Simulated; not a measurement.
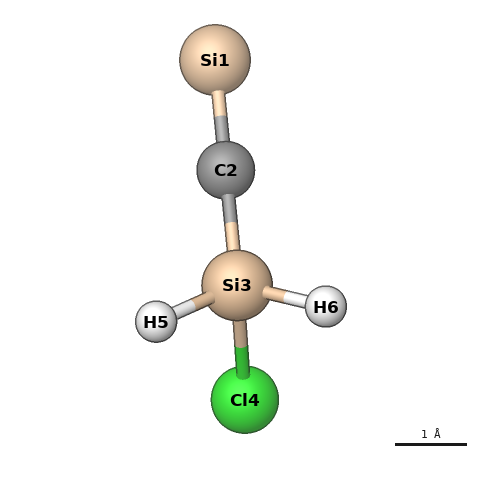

Charge −1, singlet. The computed structure is the end point of a PBE-D4/def2-SVPD optimisation. No frequency run is at hand to confirm it as a minimum.

Which atoms are bonded, and how long are the bonds?

| bond | length (Å) |
| --- | --- |
| Si1–C2 | 1.675 |
| C2–Si3 | 1.773 |
| Si3–Cl4 | 2.200 |
| Si3–H5 | 1.517 |
| Si3–H6 | 1.517 |

Timing: a run of the calculation behind this (6 atoms in its input) needed 19 s (wall time) on 2 threads of Arm Neoverse V2. The host was shared, so the time is rough. The program was a development build.
